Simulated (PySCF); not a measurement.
```xyz
10
charge 0, multiplicity 1
F     2.3827   -0.5972    0.3231
C     1.1026   -0.2913    0.1385
C     0.0976   -1.1641   -0.2355
C    -1.0789   -0.4697   -0.3557
N    -0.7517    0.8563    0.0060
C     0.5609    0.9820    0.2029
H     0.1025   -2.2185   -0.2752
H    -2.1384   -0.7464   -0.4070
H    -1.3840    1.5705   -0.0770
H     0.9920    1.9116    0.5825
```

Geometry: a frame of a GFN2-xTB molecular-dynamics simulation, not a minimum.

Work out the structure from the coordinates.

Formula C4H4FN. SMILES: `Fc1cc[nH]c1`. Independent rings (smallest set): 1 of 5 members, 1 of them aromatic. Among its groups: C–F bond. Coordination, clear cases only: 3 C trigonal planar; 1 N trigonal planar.

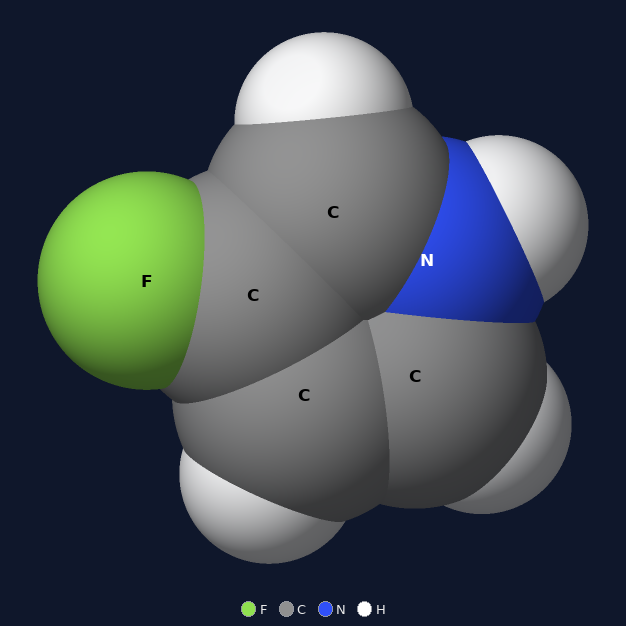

Cost: the PBE0/pcSseg-1 NMR shielding run behind this (10 atoms in its input) took 24 s on one thread (processor not recorded).
